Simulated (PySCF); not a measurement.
# Run report: H$_{2}$O$_{2}$, single-point calculation

- system: H$_{2}$O$_{2}$
- method: HF/cc-pVQZ, RHF (PySCF 2.14.0)

The geometry comes from this level: PBE0-D4/def2-TZVP.

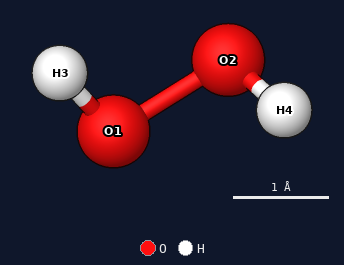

Fig. 1: The structure (ball-and-stick view, seen on its broad side; atoms are numbered from 1 in the order of the input).

**Input (job.py)**
```python
# OO
from pyscf import gto, scf

mol = gto.M(
    atom='mol.xyz',
    max_memory=1860,
    basis='cc-pvqz',
    charge=0,
    verbose=4,
)

hf = scf.RHF(mol)
hf.conv_tol = 1e-10
hf.kernel()
if not hf.converged:
    hf = hf.newton().run(hf.mo_coeff, hf.mo_occ)

e_final = hf.e_tot
print(f'total energy: {e_final:.8f} hartree')
```

**File mol.xyz**
```
4
H2O2
O     -0.486800    -0.581100     0.030600
O      0.048300     0.728400     0.206900
H      0.186400    -1.117000     0.467400
H      0.252100     0.969800    -0.704900
```

Run on 1 thread of Arm Neoverse V1, 24 GiB of memory available, shared host.

Run as:
```bash
OMP_NUM_THREADS=1 python job.py
```

**Output**
```
PySCF version 2.14.0

[INPUT] num. atoms = 4
[INPUT] num. electrons = 18
[INPUT] charge = 0
[INPUT] spin (= nelec alpha-beta = 2S) = 0
[INPUT] symmetry False subgroup None
[INPUT] Mole.unit = angstrom
[INPUT] Symbol           X                Y                Z      unit          X                Y                Z       unit  Magmom
[INPUT]  1 O     -0.486800000000  -0.581100000000   0.030600000000 AA   -0.919918677438  -1.098119850985   0.057825619412 Bohr   0.0
[INPUT]  2 O      0.048300000000   0.728400000000   0.206900000000 AA    0.091273771816   1.376476509133   0.390984335173 Bohr   0.0
[INPUT]  3 H      0.186400000000  -1.117000000000   0.467400000000 AA    0.352244949619  -2.110824081139   0.883257990622 Bohr   0.0
[INPUT]  4 H      0.252100000000   0.969800000000  -0.704900000000 AA    0.476399956003   1.832656395603  -1.332067945206 Bohr   0.0

nuclear repulsion = 37.2831187913281
number of shells = 48
number of NR pGTOs = 200
number of NR cGTOs = 170
basis = cc-pvqz
ecp = {}

******** <class 'pyscf.scf.hf.RHF'> ********
method = RHF
initial guess = minao
damping factor = 0
level_shift factor = 0
DIIS = <class 'pyscf.scf.diis.CDIIS'>
diis_start_cycle = 1
diis_space = 8
diis_damp = 0
SCF conv_tol = 1e-10
SCF conv_tol_grad = None
SCF max_cycles = 50
direct_scf = True
direct_scf_tol = 1e-13
Set gradient conv threshold to 1e-05
Initial guess from minao.
init E= -150.751652229178
  HOMO = -0.363966629127425  LUMO = -0.00748080591429812  gap/eV = 9.70047
cycle= 1 E= -150.821982972326  delta_E= -0.0703  |g|= 0.393  |ddm|= 1.54
  HOMO = -0.466342477156184  LUMO = 0.115231633940302  gap/eV = 15.82544
cycle= 2 E= -150.848443348623  delta_E= -0.0265  |g|= 0.0907  |ddm|= 0.269
  HOMO = -0.486070999471556  LUMO = 0.121851918508944  gap/eV = 16.54243
cycle= 3 E= -150.849744253163  delta_E= -0.0013  |g|= 0.0255  |ddm|= 0.0488
  HOMO = -0.478913828797145  LUMO = 0.123440881764427  gap/eV = 16.39091
cycle= 4 E= -150.849898506328  delta_E= -0.000154  |g|= 0.00846  |ddm|= 0.021
  HOMO = -0.481538990907505  LUMO = 0.123334750849809  gap/eV = 16.45945
cycle= 5 E= -150.849920851303  delta_E= -2.23e-05  |g|= 0.00192  |ddm|= 0.00756
  HOMO = -0.481524867805723  LUMO = 0.123377282052036  gap/eV = 16.46023
cycle= 6 E= -150.849922966724  delta_E= -2.12e-06  |g|= 0.000488  |ddm|= 0.00247
  HOMO = -0.481588871268795  LUMO = 0.123380453714662  gap/eV = 16.46205
cycle= 7 E= -150.84992313678  delta_E= -1.7e-07  |g|= 0.000145  |ddm|= 0.000754
  HOMO = -0.481591366385806  LUMO = 0.123382071391216  gap/eV = 16.46217
cycle= 8 E= -150.849923155749  delta_E= -1.9e-08  |g|= 5.69e-05  |ddm|= 0.000278
  HOMO = -0.481586680161851  LUMO = 0.123382271207081  gap/eV = 16.46204
cycle= 9 E= -150.849923159426  delta_E= -3.68e-09  |g|= 1.69e-05  |ddm|= 0.000128
  HOMO = -0.481587080808386  LUMO = 0.123382037569068  gap/eV = 16.46205
cycle= 10 E= -150.849923159751  delta_E= -3.25e-10  |g|= 5.46e-06  |ddm|= 3.53e-05
  HOMO = -0.481587313763224  LUMO = 0.123382115672371  gap/eV = 16.46206
cycle= 11 E= -150.849923159783  delta_E= -3.12e-11  |g|= 1.05e-06  |ddm|= 1.29e-05
  HOMO = -0.481587310950515  LUMO = 0.12338209637571  gap/eV = 16.46206
```

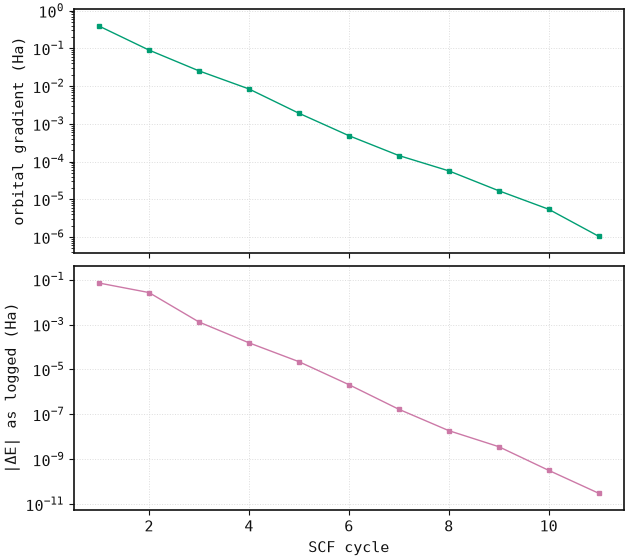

Fig. 2: Convergence of the self-consistent field: orbital gradient and size of the energy change against the SCF cycle. The residual falls at every step.

```
Extra cycle  E= -150.849923159783  delta_E= -6.54e-13  |g|= 4.64e-07  |ddm|= 1.7e-06
converged SCF energy = -150.849923159783
total energy: -150.84992316 hartree
```

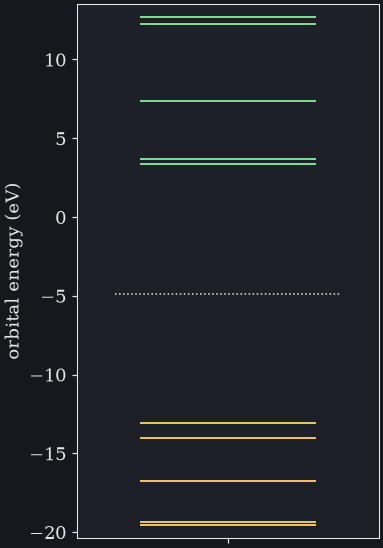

Fig. 3: Orbital energies near the frontier; the dotted line parts filled from empty levels, and levels within 0.02 eV of each other stand side by side. Highest filled −13.10 eV, lowest empty 3.36 eV, 16.46 eV apart.

**Results in brief**

```json
{"quantity": "outcome", "value": "converged"}
{"quantity": "total energy", "value": "−150.849923 hartree"}
{"quantity": "basis functions", "value": "170"}
{"quantity": "HOMO", "value": "−13.10 eV"}
{"quantity": "LUMO", "value": "3.36 eV"}
{"quantity": "dipole moment", "value": "1.87 D"}
{"quantity": "wall time", "value": "11 s"}
{"quantity": "peak memory", "value": "0.92 GiB"}
```
